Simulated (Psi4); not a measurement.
# Run report: SnH$_{3}$F, property calculation

- system: SnH$_{3}$F, SMILES [F][SnH3]
- method: RPBE/3-21G, RKS (Psi4 1.11)

The geometry comes from this level: PBE0-D4/def2-TZVP.

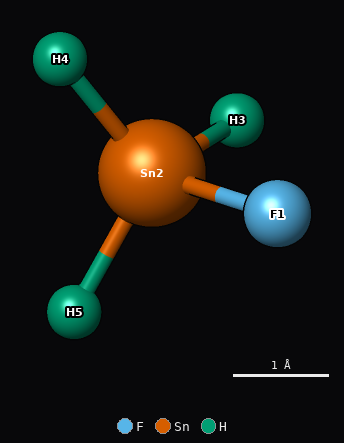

**Figure 1.** The structure (ball-and-stick view, seen at a tilt; atoms are numbered from 1 in the order of the input). Sticks mark near contacts. Bond lengths as drawn: F–Sn 1.93 Å and H–Sn 1.70 Å.

Input (run.py):
```python
import psi4

psi4.set_memory('1600 MB')
psi4.set_num_threads(1)
psi4.core.set_output_file('output.dat', False)

with open('fh3sn.xyz') as f:
    atoms = ''.join(f.readlines()[2:])
geom = psi4.geometry('0 1\n' + atoms + 'no_reorient\nno_com')

psi4.set_options({
    'basis': '3-21G',
    'reference': 'rks',
    'scf_type': 'pk',
    'dft_pruning_scheme': 'treutler',
    'e_convergence': 1e-07,
})

result, w = psi4.energy("rpbe", molecule=geom, return_wfn=True)
psi4.oeprop(w, "WIBERG_LOWDIN_INDICES", "DIPOLE", "MAYER_INDICES", "ESP_AT_NUCLEI", "MBIS_CHARGES")
print(f'rpbe energy: {result:.10f} Eh')
```

File fh3sn.xyz:
```
5
FH3Sn
F     -1.285000     0.718300     1.005000
Sn     0.100400    -0.065900    -0.079000
H     -0.528400    -0.054800    -1.659100
H      0.318900    -1.626500     0.560600
H      1.444100     0.955200     0.131000
```

Run on 1 thread of AMD EPYC (Zen 3), 64 GiB of memory available, shared host.

Launch command:
```bash
python run.py
```

What the program printed:
```
=> Loading Basis Set <=

    Name: 3-21G
    Role: ORBITAL
    Keyword: BASIS

         ---------------------------------------------------------
                                   SCF
                              RKS Reference
                        1 Threads,   1525 MiB Core
         ---------------------------------------------------------

  ==> Geometry <==

    Molecular point group: c1
    Full point group: C1

    Geometry (in Angstrom), charge = 0, multiplicity = 1:

       Center              X                  Y                   Z               Mass
    ------------   -----------------  -----------------  -----------------  -----------------
         F           -1.285000000000     0.718300000000     1.005000000000    18.998403162730
         SN           0.100400000000    -0.065900000000    -0.079000000000   119.902201630000
         H           -0.528400000000    -0.054800000000    -1.659100000000     1.007825032230
         H            0.318900000000    -1.626500000000     0.560600000000     1.007825032230
         H            1.444100000000     0.955200000000     0.131000000000     1.007825032230

  Running in c1 symmetry.

  Rotational constants: A =      2.05877  B =      0.24819  C =      0.24815 [cm^-1]
  Rotational constants: A =  61720.40897  B =   7440.45181  C =   7439.40099 [MHz]
  Nuclear repulsion =  175.841538022273397

  Charge       = 0
  Multiplicity = 1
  Electrons    = 62
  Nalpha       = 31
  Nbeta        = 31

  ==> Algorithm <==

  SCF Algorithm Type is PK.
  DIIS enabled.
  MOM disabled.
  Fractional occupation disabled.
  Guess Type is SAD.
  Energy threshold   = 1.00e-07
  Density threshold  = 1.00e-06
  Integral threshold = 1.00e-12

  ==> Primary Basis <==

  Basis Set: 3-21G
    Blend: 3-21G
    Number of shells: 24
    Number of basis functions: 48
    Number of Cartesian functions: 48
    Spherical Harmonics?: false
    Max angular momentum: 2

  ==> DFT Potential <==

   => LibXC <=

    Version 7.1.2

   => Composite Functional: RPBE <=

    RPBE GGA Exchange-Correlation Functional

    Deriv               =              1
    GGA                 =           TRUE
    Meta                =          FALSE

    Exchange Hybrid     =          FALSE
    MP2 Hybrid          =          FALSE

   => Exchange Functionals <=

    1.0000    XC_GGA_X_RPBE

   => Correlation Functionals <=

    1.0000     XC_GGA_C_PBE

   => LibXC Density Thresholds  <==

    XC_GGA_C_PBE:  1.00E-12
    XC_GGA_X_RPBE:  1.00E-15

   => Molecular Quadrature <=

    Radial Scheme          =       TREUTLER
    Pruning Scheme         =       TREUTLER
    Pruning Type           =         REGION
    Nuclear Scheme         =       TREUTLER

    Blocking Scheme        =         OCTREE
    BS radius alpha        =              1
    Pruning alpha          =              1
    Radial Points          =             75
    Spherical Points       =            302
    Total Points           =          70287
    Total Blocks           =            622
    Max Points             =            256
    Max Functions          =             47
    Weights Tolerance      =       1.00E-15

  ==> Integral Setup <==

  Using in-core PK algorithm.
   Calculation information:
      Number of atoms:                   5
      Number of AO shells:              24
      Number of primitives:             51
      Number of atomic orbitals:        48
      Number of basis functions:        48

      Integral cutoff                 1.00e-12
      Number of threads:                 1

  Performing in-core PK
  Using 1384152 doubles for integral storage.
  We computed 40879 shell quartets total.
  Whereas there are 45150 unique shell quartets.

  ==> DiskJK: Disk-Based J/K Matrices <==

    J tasked:                  Yes
    K tasked:                   No
    wK tasked:                  No
    Memory [MiB]:             1079
    Schwarz Cutoff:          1E-12

  Cached 100.0% of DFT collocation blocks in 0.063 [GiB].

  Minimum eigenvalue in the overlap matrix is 1.2678897971E-03.
  Reciprocal condition number of the overlap matrix is 2.9928636431E-04.
    Using symmetric orthogonalization.

  ==> Pre-Iterations <==

  SCF Guess: Superposition of Atomic Densities via on-the-fly atomic UHF (no occupation information).

   -------------------------
    Irrep   Nso     Nmo
   -------------------------
     A         48      48
   -------------------------
    Total      48      48
   -------------------------

  ==> Iterations <==

                        Total Energy        Delta E     RMS |[F,P]|

   @RKS iter SAD: -6095.62269984105205   -6.09562e+03   0.00000e+00
   @RKS iter   1: -6099.82708453542182   -4.20438e+00   1.48487e-02 DIIS/ADIIS
   @RKS iter   2: -6099.90851659474629   -8.14321e-02   1.06575e-02 DIIS/ADIIS
   @RKS iter   3: -6100.00504776662183   -9.65312e-02   7.26862e-03 DIIS/ADIIS
   @RKS iter   4: -6100.04472057137082   -3.96728e-02   1.69853e-03 DIIS/ADIIS
   @RKS iter   5: -6100.04780019786995   -3.07963e-03   1.47924e-04 DIIS/ADIIS
   @RKS iter   6: -6100.04785021636690   -5.00185e-05   1.05530e-05 DIIS
   @RKS iter   7: -6100.04785040455317   -1.88186e-07   7.95152e-06 DIIS
   @RKS iter   8: -6100.04785046919096   -6.46378e-08   8.00253e-08 DIIS
  Energy and wave function converged.

  ==> Post-Iterations <==

   Electrons on quadrature grid:
      Ntotal   =   62.0000216386 ; deviation = 2.164e-05

    Orbital Energies [Eh]
    ---------------------

    Doubly Occupied:

       1A   -1022.050884     2A   -150.984235     3A   -140.732969
       4A   -140.732279     5A   -140.732279     6A    -29.117571
       7A    -24.809229     8A    -24.807806     9A    -24.807806
      10A    -24.077857    11A    -17.541391    12A    -17.539951
      13A    -17.539951    14A    -17.539147    15A    -17.539147
      16A     -4.588659    17A     -3.169168    18A     -3.167305
      19A     -3.167305    20A     -1.057865    21A     -1.031382
      22A     -1.031381    23A     -1.027307    24A     -1.027307
      25A     -0.957500    26A     -0.457961    27A     -0.318093
      28A     -0.318087    29A     -0.308498    30A     -0.251145
      31A     -0.251143

    Virtual:

      32A     -0.029329    33A      0.016441    34A      0.050661
      35A      0.050675    36A      0.156620    37A      0.189793
      38A      0.189794    39A      0.265938    40A      0.998930
      41A      0.998943    42A      1.009860    43A      1.827005
      44A      1.827011    45A      1.948645    46A      2.551710
      47A      3.133416    48A    207.042514

    Final Occupation by Irrep:
              A
    DOCC [    31 ]
    NA   [    31 ]
    NB   [    31 ]

  @RKS Final Energy: -6100.04785046919096

   => Energetics <=

    Nuclear Repulsion Energy =            175.8415380222733972
    One-Electron Energy =               -8766.1412416424318508
    Two-Electron Energy =                2662.5877099036506479
    DFT Exchange-Correlation Energy =    -172.3358567526840659
    Empirical Dispersion Energy =           0.0000000000000000
    VV10 Nonlocal Energy =                  0.0000000000000000
    Total Energy =                      -6100.0478504691909620

Computation Completed

Properties will be evaluated at   0.000000,   0.000000,   0.000000 [a0]

Properties computed using the SCF density matrix

 Multipole Moments:

 ------------------------------------------------------------------------------------
     Multipole            Electronic (a.u.)      Nuclear  (a.u.)        Total (a.u.)
 ------------------------------------------------------------------------------------

 L = 1.  Multiply by 2.5417464519 to convert [e a0] to [Debye]
 Dipole X            :         10.6161505          -10.0352016            0.5809489
 Dipole Y            :         -4.9465421            4.6177348           -0.3288073
 Dipole Z            :         -8.2543161            7.7998446           -0.4544715
 Magnitude           :                                                    0.8075644

 ------------------------------------------------------------------------------------

	total time  =          3 seconds =       0.05 minutes

Properties will be evaluated at   0.000000,   0.000000,   0.000000 [a0]
OEProp: No title given, name of density matrix used for the following properties is 'SCF density'

 Electrostatic potentials at the nuclear coordinates:
 ---------------------------------------------
   Center     Electrostatic Potential (a.u.)
 ---------------------------------------------
    1  F           -26.455519182973
    2 SN           -284.999947561102
    3  H            -1.074755059102
    4  H            -1.074737768303
    5  H            -1.074745782426
 ---------------------------------------------

 Multipole Moments:

 ------------------------------------------------------------------------------------
     Multipole            Electronic (a.u.)      Nuclear  (a.u.)        Total (a.u.)
 ------------------------------------------------------------------------------------

 L = 1.  Multiply by 2.5417464519 to convert [e a0] to [Debye]
 Dipole X            :         10.6161505          -10.0352016            0.5809489
 Dipole Y            :         -4.9465421            4.6177348           -0.3288073
 Dipole Z            :         -8.2543161            7.7998446           -0.4544715
 Magnitude           :                                                    0.8075644

 ------------------------------------------------------------------------------------
  ==> Computing MBIS Charges <==

  Electron Count from Grid (Expected Number): 62.00002 (62.00000)
  Difference:  0.00002

  MBIS Charges: (a.u.)
   Center  Symbol  Z      Pop.       Charge
      1       F    9    9.468089   -0.468089
      2      SN   50   48.677624    1.322376
      3       H    1    1.284774   -0.284774
      4       H    1    1.284771   -0.284771
      5       H    1    1.284764   -0.284764

  MBIS Dipoles: [e a0]
   Center  Symbol  Z        X           Y           Z
      1       F    9   -0.036384    0.020594    0.028468
      2      SN   50   -0.154643    0.087530    0.120990
      3       H    1   -0.044654    0.002922   -0.099389
      4       H    1    0.010278   -0.098977    0.044500
      5       H    1    0.083225    0.068398    0.016650

  MBIS Quadrupoles: [e a0^2]
   Center  Symbol  Z      XX        XY        XZ        YY        YZ        ZZ
      1       F    9   -3.6483   -0.0508   -0.0703   -3.7094    0.0398   -3.6831
      2      SN   50   -14.3043   -0.1361   -0.1881   -14.4677    0.1065   -14.3975
      3       H    1   -1.1671   -0.0161    0.0238   -1.2044    0.0107   -1.0868
      4       H    1   -1.1840   -0.0294   -0.0156   -1.0970   -0.0331   -1.1774
      5       H    1   -1.1072    0.0456   -0.0082   -1.1569    0.0225   -1.1942

  MBIS Octupoles: [e a0^3]
   Center  Symbol  Z      XXX       XXY       XXZ       XYY       XYZ       XZZ       YYY       YYZ       YZZ       ZZZ
      1       F    9   -0.3638    0.0497    0.0689   -0.1220    0.0221   -0.1073    0.2252    0.0953    0.0608    0.2999
      2      SN   50   -0.8141    0.1317   -0.0025   -0.1940    0.2089   -0.2923    0.5337    0.3795    0.0706    0.6404
      3       H    1   -0.1617   -0.0050   -0.1147   -0.0622   -0.0072   -0.0197    0.0101   -0.1438    0.0127   -0.2725
      4       H    1    0.0447   -0.1289    0.0603   -0.0161   -0.0021    0.0228   -0.2852    0.0121   -0.1156    0.1696
      5       H    1    0.2508    0.0349    0.0243    0.0752   -0.0101    0.1174    0.2451    0.0025    0.0895    0.0656

  MBIS Radial Moments:
   Center  Symbol  Z      [a0^2]      [a0^3]      [a0^4]
      1       F    9   11.040808   18.009521   34.665670
      2      SN   50   43.169500   93.167737   275.622953
      3       H    1    3.458285    7.994747   21.886923
      4       H    1    3.458379    7.995045   21.887974
      5       H    1    3.458264    7.994709   21.886825

  MBIS Valence Widths: [a0]
   Center  Symbol  Z     Width
      1       F    9    0.345487
      2      SN   50    0.645332
      3       H    1    0.477966
      4       H    1    0.477975
      5       H    1    0.477966

  MBIS Valence Charges: (a.u.)
   Center  Symbol  Z     Charge
      1       F    9   -7.894005
      2      SN   50   -3.988264
      3       H    1   -1.284774
      4       H    1   -1.284771
      5       H    1   -1.284764

  Mayer Bond Indices:

  Irrep: 1 Size: 5 x 5

                 1                   2                   3                   4                   5

    1     0.00000000000000     0.93334815392698     0.04523636276065     0.04524057316023     0.04523990324231
    2     0.93334815392698     0.00000000000000     0.84389346732153     0.84388917685788     0.84389016919211
    3     0.04523636276065     0.84389346732153     0.00000000000000     0.03146279681316     0.03146190905863
    4     0.04524057316023     0.84388917685788     0.03146279681316     0.00000000000000     0.03146586084603
    5     0.04523990324231     0.84389016919211     0.03146190905863     0.03146586084603     0.00000000000000

  Atomic Valences:

 #  #
 Irrep: 1
      1:    1.069064993090167
      2:    3.465020967298500
      3:    0.952054535953970
      4:    0.952058407677294
      5:    0.952057842339070

  Wiberg Bond Indices using Orthogonal Lowdin Orbitals:

  Irrep: 1 Size: 5 x 5

                 1                   2                   3                   4                   5

    1     0.00000000000000     0.99199243949075     0.05518004194080     0.05513669761002     0.05515501633116
    2     0.99199243949075     0.00000000000000     0.89977855083674     0.89972014989702     0.89966301318676
    3     0.05518004194080     0.89977855083674     0.00000000000000     0.02046125391255     0.02044807634741
    4     0.05513669761002     0.89972014989702     0.02046125391255     0.00000000000000     0.02056440651468
    5     0.05515501633116     0.89966301318676     0.02044807634741     0.02056440651468     0.00000000000000

  Atomic Valences:

 #  #
 Irrep: 1
      1:    1.157464195372719
      2:    3.691154153411274
      3:    0.995867923037503
      4:    0.995882507934277
      5:    0.995830512380010
```

Standard output:
```
rpbe energy: -6100.0478504692 Eh
```

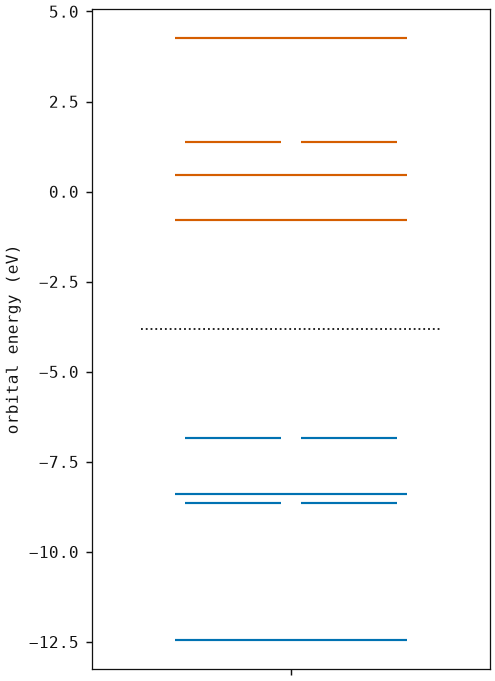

**Figure 2.** Orbital energies near the frontier; the dotted line parts filled from empty levels, and levels within 0.02 eV of each other stand side by side. Highest filled −6.83 eV, lowest empty −0.80 eV, 6.03 eV apart.

Summary:

- outcome: converged
- total energy: −6100.047850 hartree
- basis functions: 48
- HOMO: −6.83 eV
- LUMO: −0.80 eV
- dipole moment: 2.05 D
- wall time: 36 s
- peak memory: 0.25 GiB

Remarks:

Settings chosen away from the usual ones: dft_pruning_scheme set to treutler; e_convergence set to 1e-07.
